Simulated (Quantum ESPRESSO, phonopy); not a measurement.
## Be2Al (hypothetical): optical frequency at Gamma without the LO-TO term, mode 7 against V/V0, fitted and tested on a withheld row

System: Be2Al (hypothetical), 2 Be and 1 Al in the cell, space group Fm-3m. Cell as run: a = 3.850, b = 3.850, c = 3.850 Å, angles 60.0, 60.0, 60.0°, 3 atoms. From the study “Be2Al (hypothetical, Fm-3m): phonons against volume”.

Method: DFT PBEsol, scalar-relativistic, plane waves, GBRV ultrasoft pseudopotentials (Quantum ESPRESSO 7.5). Settings shared by all rows: cutoff 45 Ry. Imaginary modes appear at V/V0 = 0.97, 0.985, 1, 1.015, 1.03 and 1.05, so too few stable volumes remain for a free-energy fit. The supercell is small, so only a few wavevectors are exact. In a metal soft modes also hang on the k-mesh and the smearing, which were not converged here.

Results; the value marked ? is withheld:

| V/V0 | optical frequency at Gamma without the LO-TO term, mode 7 (cm⁻¹) |
| --- | --- |
| 0.97 | 503.18 |
| 0.985 | 493.10 |
| 1 | 483.23 |
| 1.015 | 473.64 |
| 1.03 | ? |
| 1.05 | 451.90 |

What optical frequency at Gamma without the LO-TO term, mode 7 should the row at V/V0 = 1.03 hold? Fit a suitable law to the other rows.

**Law.** A mode with a constant Grüneisen parameter γ obeys ln ω = const − γ ln V, a straight line in u = ln(V/1.015). In symbols, ln ω = c0 + c1 u, with optical frequency at Gamma without the LO-TO term, mode 7 in cm⁻¹.

**Fit.** Least squares on 5 rows: the means are -0.0112674 for u and 6.1752 for ln ω; the sums about the means are Sxx = 0.00369282 and Sxy = -0.00500812. So c1 = Sxy/Sxx = -1.3562 and c0 = 6.1752 − c1 × (-0.0112674) = 6.15992.

| V/V0 | u | ln ω | computed | fit | computed − fit |
| --- | --- | --- | --- | --- | --- |
| 0.97 | -0.045348 | 6.2209 | 503.18 | 503.418 | -0.238 |
| 0.985 | -0.030002 | 6.2007 | 493.10 | 493.049 | 0.051 |
| 1 | -0.014889 | 6.1805 | 483.23 | 483.046 | 0.184 |
| 1.015 | 0 | 6.1604 | 473.64 | 473.390 | 0.250 |
| 1.05 | 0.033902 | 6.1135 | 451.90 | 452.118 | -0.218 |

The slope gives γ = −c1 = 1.36: the frequency falls as the cell expands.

**Prediction.** At V/V0 = 1.03, u = 0.01467, the fit gives ln ω = 6.1400, so the law predicts 464.065 cm⁻¹. The computed value is 464.22 cm⁻¹, 0.155 above the prediction (under 0.1 % of it). The row lies between fitted rows, so this is an interpolation.

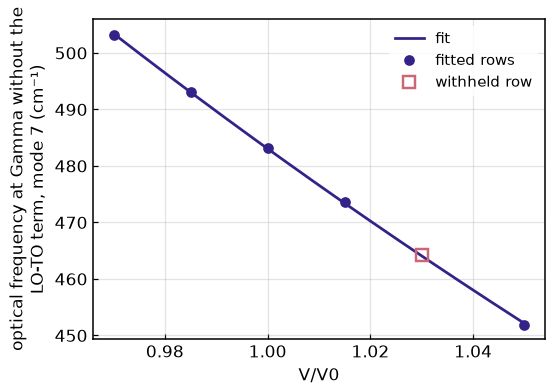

The rows, the fitted law and the withheld row.

Wall times in the study that this comes from, which may hold more runs than are used here (Quantum ESPRESSO's pw.x, PBEsol, Be2Al, cutoff 45 Ry), on shared hosts:

| run | atoms | k-mesh | supercell | hardware | runs | wall time |
| --- | --- | --- | --- | --- | --- | --- |
| SCF | 3 | 6×6×6 | – | 8 MPI ranks of Arm Neoverse V2 | 1 | 1.4 s |
| cell relaxation | 3 | 12×12×12 | – | 8 MPI ranks of Arm Neoverse V2 | 1 | 12 s |
| SCF | 3 | 12×12×12 | – | 8 MPI ranks of Arm Neoverse V2 | 6 | 2.7 to 3 s each |
| SCF | 24 in the unit cell | 5×5×5 | 2×2×2 | 4 MPI ranks of Arm Neoverse V2 | 7 | 2.9 to 4 min each |

[Hosts, paths, dates, database ids (printed as entryN), source tags and the programs' standing remarks are cut or masked in the printed files.]

[A step with changed settings may run another functional than the one named; its input shows which.]
